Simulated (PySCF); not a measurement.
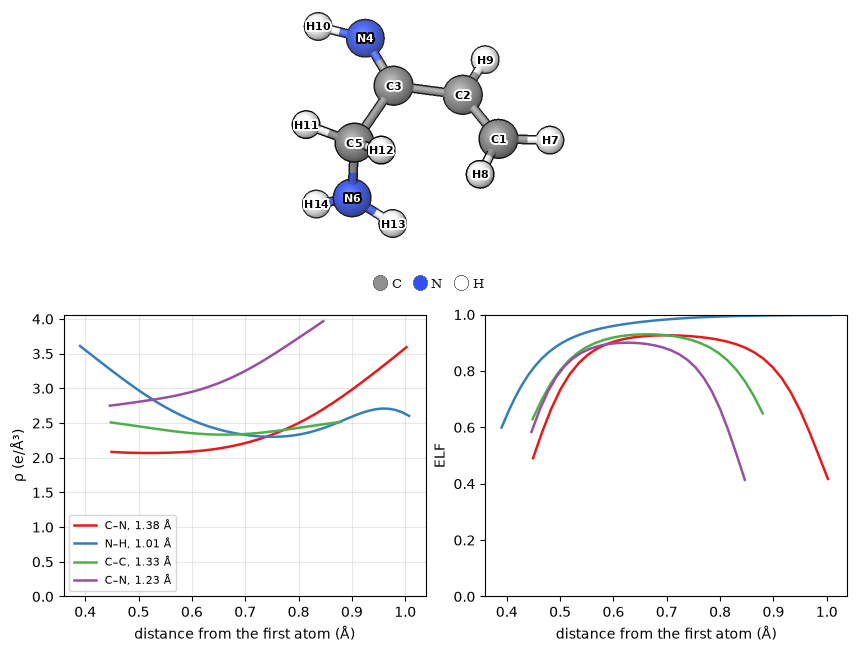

*C$_{4}$H$_{8}$N$_{2}$ (charge +1, doublet). Total electron density and electron localisation function along straight lines between neighbouring atoms. The curves leave out the atomic cores. The structure is drawn too.*

Geometry: GFN2-xTB.

These are results of UKS B3LYP, pcH-1 on C H N, non-relativistic, mean-field spin-orbit, GIAO (PySCF 2.14.0, density-fitted response routines), not measurements.

The calculation's input:

```
{"job": {"kind": "epr", "basis": "pcH-1"}, "charge": 1, "multiplicity": 2}
C      1.830624    -0.748858     0.261812
C      1.354821     0.323499    -0.360686
C      0.036542     0.910681    -0.207642
N     -0.265630     2.012259    -0.666628
C     -1.050005     0.022795     0.571655
N     -1.444809    -1.079821    -0.162659
H      2.840461    -1.078128     0.078270
H      1.282363    -1.331917     0.985974
H      1.984083     0.877549    -1.046713
H     -1.133089     2.521993    -0.620791
H     -1.899395     0.669244     0.797297
H     -0.528220    -0.262370     1.490811
H     -0.792075    -1.830053    -0.334534
H     -2.216348    -1.007347    -0.808332
```

Launched as:

```sh
OMP_NUM_THREADS=1 python probes_run.py task.json out
```

Q: What kind of bonding do the profiles show?

A: C–N (1.38 Å): ρ is about 2.2 e/Å³ halfway; the ELF peaks at about 0.95 between the atoms (a covalent bond).
N–H (1.01 Å): the density is about 3 e/Å³ at the midpoint; the ELF climbs to about 1 towards the hydrogen, as it does in any bond to H: a covalent bond by its length.
C–C (1.33 Å): the density is about 2.3 e/Å³ at the midpoint; the ELF peaks at about 0.95 between the atoms; a multiple bond.
C–N (1.23 Å): ρ is about 3 e/Å³ halfway; the ELF peaks at about 0.90 between the atoms; a short, multiple covalent bond.

Run time: the PySCF run behind this (14 atoms in its input) took 42 s (wall time) on one thread of Arm Neoverse V1, with a peak memory of 0.84 GiB. The host was shared with other jobs, which can slow a run.
